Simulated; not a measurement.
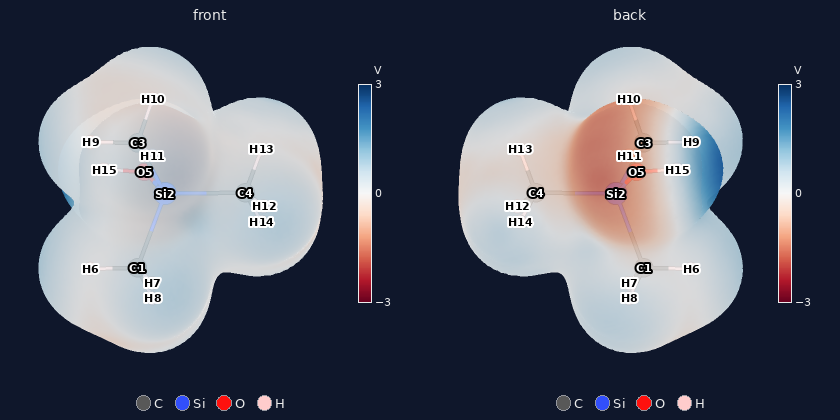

C3H10OSi. The molecular electrostatic potential painted on the density surface at 0.002 e/bohr³, seen from the front and from behind; the colour scale runs from red (negative) to blue (positive).

Geometry: PBE0-D4/def2-TZVP.

Method: RKS PBE0-D4/def2-TZVPP.

| atom | x (Å) | y (Å) | z (Å) |
| --- | --- | --- | --- |
| C | -1.7599 | 0.1912 | 0.0715 |
| Si | 0.0899 | 0.2010 | -0.2047 |
| C | 0.9599 | 0.3703 | 1.4423 |
| C | 0.6393 | -1.3395 | -1.0932 |
| O | 0.5162 | 1.4481 | -1.2134 |
| H | -2.0959 | 1.1060 | 0.5683 |
| H | -2.0575 | -0.6517 | 0.7020 |
| H | -2.2967 | 0.1079 | -0.8769 |
| H | 0.6645 | 1.2881 | 1.9593 |
| H | 2.0448 | 0.3935 | 1.3113 |
| H | 0.7183 | -0.4687 | 2.1013 |
| H | 0.4051 | -2.2344 | -0.5106 |
| H | 1.7177 | -1.3227 | -1.2689 |
| H | 0.1422 | -1.4270 | -2.0624 |
| H | 0.3122 | 2.3381 | -0.9259 |

Describe the electrostatic potential map.

The most negative region (about −1.6 V, or −37 kcal/mol for a unit charge) lies over O5, the most positive (about +2.3 V, or +53 kcal/mol for a unit charge) over H15. O5 is a likely acceptor of a hydrogen bond.

The PBE0-D4/def2-TZVPP single point behind this (15 atoms in its input) needed 9 s (wall time) on 2 threads (processor not recorded). Command: `dft run in.yaml --threads 2 --pin off --events-out ev --progress --plain --max-ram 32768MiB --backend cpu`. The program was a development build.
